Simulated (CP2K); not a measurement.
# C2H10BNSi (SMILES NCBC[SiH3]): AM1

What is the vertical electron affinity of C2H10BNSi at AM1? 

The calculation is run with CP2K 2026.2.

3 further runs of the same task are left out: 3 that didn't finish.

### 1 The structure to begin with

C2H10BNSi: 15 atoms, total charge 0, spin state singlet. SMILES: `NCBC[SiH3]`. Geometry: a rough force-field guess. This is one conformer, not always the lowest.

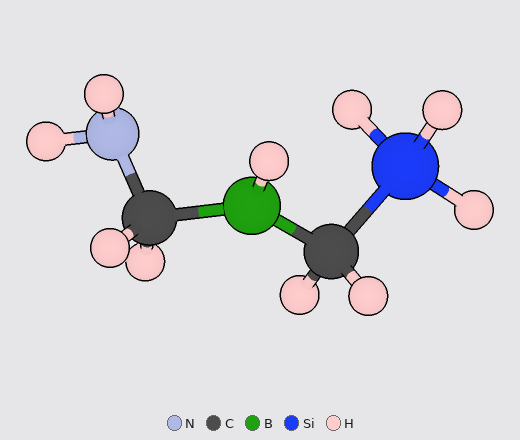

The structure, seen from a chosen angle (nitrogen light blue, carbon dark grey, boron green, silicon blue, hydrogen pink).

### 2 Energy and forces at AM1

Input file qs.inp:

```
&GLOBAL
  PROJECT_NAME qs
  RUN_TYPE ENERGY_FORCE
  PRINT_LEVEL MEDIUM
&END GLOBAL

&FORCE_EVAL
  METHOD Quickstep
  &DFT
    CHARGE 0
    MULTIPLICITY 1
    &QS
      METHOD AM1
      EPS_DEFAULT 1.0E-10
      &SE
        &COULOMB
          CUTOFF [angstrom] 50
          RC_RANGE [angstrom] 0
        &END COULOMB
        &EXCHANGE
          CUTOFF [angstrom] 50
          RC_RANGE [angstrom] 0
        &END EXCHANGE
      &END SE
    &END QS
    ! isolated system
    &POISSON
      PERIODIC NONE
      POISSON_SOLVER ANALYTIC
    &END POISSON
    ! SCF settings
    &SCF
      SCF_GUESS ATOMIC
      EPS_SCF 1.0E-06
      MAX_SCF 100
      &DIAGONALIZATION
        ALGORITHM STANDARD
      &END DIAGONALIZATION
      &MIXING
        METHOD DIRECT_P_MIXING
        ALPHA 0.4
      &END MIXING
    &END SCF
    ! extra output
    &PRINT
      &MOMENTS
        PERIODIC F
        REFERENCE COM
        MAX_MOMENT 1
      &END MOMENTS
      &MO ON
        ENERGIES T
        OCCUPATION_NUMBERS T
        NDIGITS 6
        &EACH
          QS_SCF 0
        &END EACH
        ADD_LAST NUMERIC
      &END MO
      &HIRSHFELD OFF
      &END HIRSHFELD
    &END PRINT
  &END DFT
  ! structure
  &SUBSYS
    &CELL
      ABC [angstrom] 15.1 16.2 18
      PERIODIC NONE
    &END CELL
    &COORD
      N     -0.651400     1.601500     1.585700
      C     -0.364500     0.226600     1.639600
      B      0.594900    -0.147300     0.434100
      C      0.296400    -1.208400    -0.660600
      Si     0.178600    -0.406100    -2.351800
      H     -1.432200     1.847600     2.295800
      H      0.167900     2.203200     1.861900
      H     -1.250000    -0.359400     1.554200
      H      0.135400     0.014900     2.652200
      H      1.683700     0.384100     0.405000
      H     -0.787500    -1.646700    -0.416300
      H      0.991500    -2.028400    -0.651300
      H      1.453600     0.180600    -2.664500
      H     -0.218400    -1.381500    -3.334800
      H     -0.819700     0.668500    -2.320000
    &END COORD
    &TOPOLOGY
      &CENTER_COORDINATES
      &END CENTER_COORDINATES
    &END TOPOLOGY
  &END SUBSYS
  &PRINT
    &FORCES ON
    &END FORCES
  &END PRINT
&END FORCE_EVAL
```

The run is started by

```
$ OMP_NUM_THREADS=1 cp2k.psmp -i qs.inp > qs.out 2>&1
```

Output:

```text
CP2K| version string:                                       CP2K version 2026.2
[...]
 GLOBAL| Method name                                                        CP2K
[...]
 GLOBAL| Run type                                                   ENERGY_FORCE
[...]
                             - Atoms:                                         15
[...]
                             - Spherical basis functions:                     30
[...]
 Number of electrons:                                                         30
[...]
     1 P_Mix/Diag. 0.40E+00    0.0     0.78579137       -19.2829246188 -1.93E+01
[...]
    17 DIIS/Diag.  0.24E-06    0.0     0.00000037       -27.6898911939 -7.71E-12
  *** SCF run converged in    17 steps ***
  Core-core repulsion energy [eV]:                           2095.07768660417923
  Core Hamiltonian energy [eV]:                             -1131.38173405138537
  Two-electron integral energy [eV]:                        -3434.35242155384685
  Electronic energy [eV]:                                   -2848.55794482830879
  Total energy [eV]:                                         -753.48025822412967
  Atomic reference energy [eV]:                               753.62204092938191
  Heat of formation [kcal/mol]:                                 3.26958711525233
[...]
 SE_DIPOLE| Moment [Debye]         -0.04534510       0.71000700      -1.21629827
 SE_DIPOLE| Derivative [a.u.]       0.00000000       0.00000000       0.00000000
 ENERGY| Total FORCE_EVAL ( QS ) energy [hartree]            -27.689891193924353
 FORCES| Atomic forces [hartree/bohr]
 FORCES|   Atom     x               y               z               |f|
 FORCES|      1 -2.45302516E-02  6.88040985E-02  3.51704159E-02   8.10721615E-02
 FORCES|      2  5.00356583E-02 -5.50569465E-03  1.84141614E-03   5.03713271E-02
 FORCES|      3  1.08033488E-02 -1.01576266E-02  5.70850999E-03   1.58895189E-02
 FORCES|      4 -6.49446962E-02  2.09323650E-02  6.75201247E-03   6.85679746E-02
 FORCES|      5 -3.20962213E-03 -3.86301585E-05  2.40219032E-02   2.42354079E-02
 FORCES|      6  3.68048107E-02 -1.23731847E-02 -3.40572417E-02   5.16486738E-02
 FORCES|      7 -2.57751243E-02 -2.45005627E-02 -1.05276954E-02   3.70872886E-02
 FORCES|      8 -3.15829818E-02 -2.05171989E-02 -2.49586628E-03   3.77447949E-02
 FORCES|      9  1.36185651E-03 -1.17159972E-02 -1.49163833E-02   1.90162492E-02
 FORCES|     10 -1.10683825E-02 -2.77438832E-03 -1.00527624E-04   1.14112413E-02
 FORCES|     11  3.81171900E-02  1.29849624E-02 -6.63814723E-03   4.08116946E-02
 FORCES|     12  1.66954719E-02 -1.15830929E-02  5.26830315E-03   2.09919470E-02
 FORCES|     13  7.65984529E-03  2.81033562E-03 -4.54246348E-03   9.33837194E-03
[...]
```

Run time: 0.91 s. Hardware: 1 thread of AMD EPYC 9R45 (Zen 5), shared host; peak memory 0.19 GiB.

### 3 The doublet anion, same level

Input file gas.inp:

```
&force_eval
  method Quickstep
  &dft
    charge -1
    multiplicity 2
    lsd T
    &qs
      method AM1
      eps_default 1.0E-10
      &se
        &coulomb
          cutoff [angstrom] 50
          rc_range [angstrom] 0
        &end coulomb
        &exchange
          cutoff [angstrom] 50
          rc_range [angstrom] 0
        &end exchange
      &end se
    &end qs
    &poisson
      periodic NONE
      poisson_solver ANALYTIC
    &end poisson
    &scf
      scf_guess ATOMIC
      eps_scf 1.0E-06
      max_scf 50
      &ot ON
        minimizer DIIS
        preconditioner FULL_ALL
      &end ot
      &outer_scf
        eps_scf 1.0E-06
        max_scf 5
      &end outer_scf
    &end scf
    &print
      &moments
        periodic F
        reference COM
        max_moment 1
      &end moments
      &mo_cubes
        nlumo 3
        nhomo -1
        write_cube F
      &end mo_cubes
      &hirshfeld OFF
      &end hirshfeld
    &end print
  &end dft
  &subsys
    &cell
      abc [angstrom] 15.1 16.2 18
      periodic NONE
    &end cell
    &coord
      N     -0.651400     1.601500     1.585700
      C     -0.364500     0.226600     1.639600
      B      0.594900    -0.147300     0.434100
      C      0.296400    -1.208400    -0.660600
      Si     0.178600    -0.406100    -2.351800
      H     -1.432200     1.847600     2.295800
      H      0.167900     2.203200     1.861900
      H     -1.250000    -0.359400     1.554200
      H      0.135400     0.014900     2.652200
      H      1.683700     0.384100     0.405000
      H     -0.787500    -1.646700    -0.416300
      H      0.991500    -2.028400    -0.651300
      H      1.453600     0.180600    -2.664500
      H     -0.218400    -1.381500    -3.334800
      H     -0.819700     0.668500    -2.320000
    &end coord
    &topology
      &center_coordinates
      &end center_coordinates
    &end topology
  &end subsys
  &print
    &forces ON
    &end forces
  &end print
&end force_eval
&global
  project_name gas
  run_type ENERGY_FORCE
  print_level MEDIUM
&end global
```

The run is started by

```
$ OMP_NUM_THREADS=1 cp2k.psmp gas.inp > gas.out
```

Output, shortened:

```text
CP2K| version string:                                       CP2K version 2026.2
[...]
 GLOBAL| Method name                                                        CP2K
[...]
 GLOBAL| Run type                                                   ENERGY_FORCE
[...]
                             - Atoms:                                         15
[...]
                             - Spherical basis functions:                     30
[...]
 Number of electrons:                                                         16
[...]
     1 OT DIIS     0.15E+00    0.0     0.15992804       -21.2253132700 -2.12E+01
[...]
    17 OT DIIS     0.15E+00    0.0     0.00000079       -27.6580952570 -7.23E-09
  *** SCF run converged in    17 steps ***
  Core-core repulsion energy [eV]:                           2095.07768660417923
  Core Hamiltonian energy [eV]:                             -1143.44688531688166
  Two-electron integral energy [eV]:                        -3408.49169613080767
  Electronic energy [eV]:                                   -2847.69273338228550
  Total energy [eV]:                                         -752.61504677810626
  Atomic reference energy [eV]:                               753.62204092938191
  Heat of formation [kcal/mol]:                                23.22183863179601
[...]
 SE_DIPOLE| Moment [Debye]          1.09031627      -0.89940760      -2.90344410
 SE_DIPOLE| Derivative [a.u.]       0.00000000       0.00000000       0.00000000
 *** WARNING in qs_scf_post_se.F:140 :: Printing of MO cube files not ***
 *** implemented for Semi-Empirical method.                           ***
 ENERGY| Total FORCE_EVAL ( QS ) energy [hartree]            -27.658095257085755
[...]
```

Run time: 1.8 s. Hardware: 1 thread of AMD EPYC 9R45 (Zen 5), shared host; peak memory 0.19 GiB.

### 4 Outcome

At AM1:

| quantity | value |
| --- | --- |
| singlet C2H10BNSi: total energy | -27.68989 Eh |
| singlet C2H10BNSi: dipole moment | 1.41 D |
| singlet C2H10BNSi: HOMO energy | -9.52 eV |
| singlet C2H10BNSi: heat of formation at this unrelaxed shape | 3.3 kcal/mol |
| singlet C2H10BNSi: largest force on an atom | 4.169 eV/Å |
| doublet anion: total energy | -27.65810 Eh |
| doublet anion: heat of formation at this unrelaxed shape | 23.2 kcal/mol |
| doublet anion: largest force on an atom | 4.766 eV/Å |
| vertical electron affinity (to the doublet anion) | -0.865 eV |

**Reading.** The anion lies 0.87 eV (83.5 kJ/mol) above the neutral: the electron isn't bound at this level. The largest force (singlet C2H10BNSi) is 4.17 eV/Å: the shape isn't a stationary point for this species at this level.
